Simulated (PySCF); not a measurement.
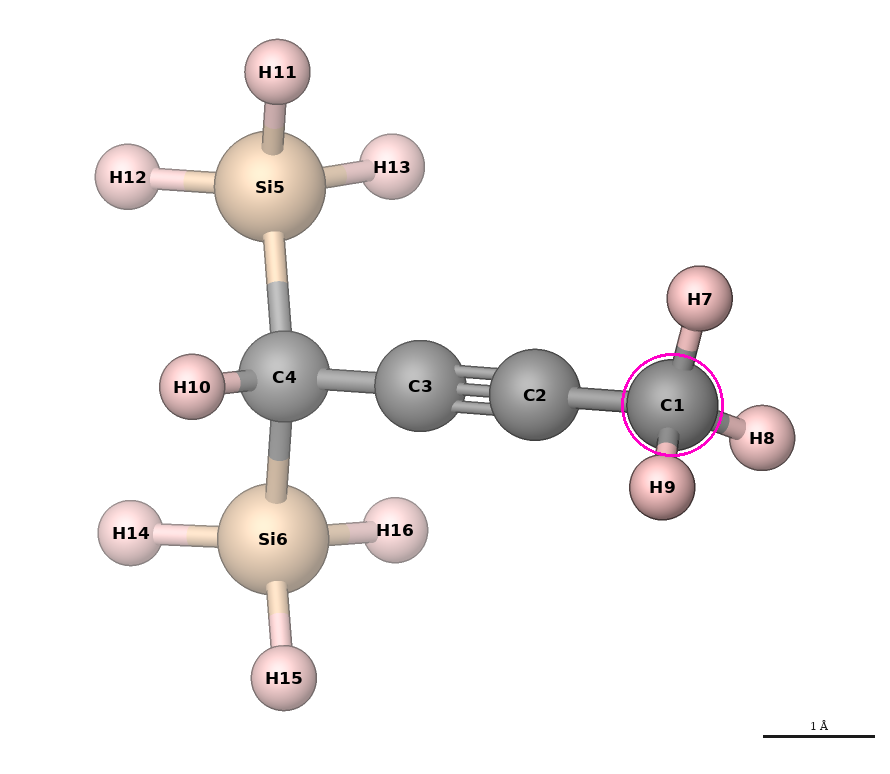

Orthographic view. Distant atoms are faded towards the background colour. Computed geometry: GFN2-xTB optimisation. No frequency run is at hand to confirm it as a minimum.

Question: Name the neighbours of the circled atom.

Answer: The circled atom is C1; it is bonded to C2, H7, H8, H9.

Question: What is the shortest path along bonds from the circled atom to H16?

Answer: C1–C2–C3–C4–Si6–H16, 5 bonds; through space the two are 5.07 Å apart.

Question: Of Si5 and H13, which is nearer the viewer?

Answer: Si5; the bond to H13 points away from the viewer, so it looks shorter than its 1.46 Å.

Run time: the PBE0/pcSseg-1 NMR shielding run behind this (16 atoms in its input) took 18 s of wall time on one thread (processor not recorded).
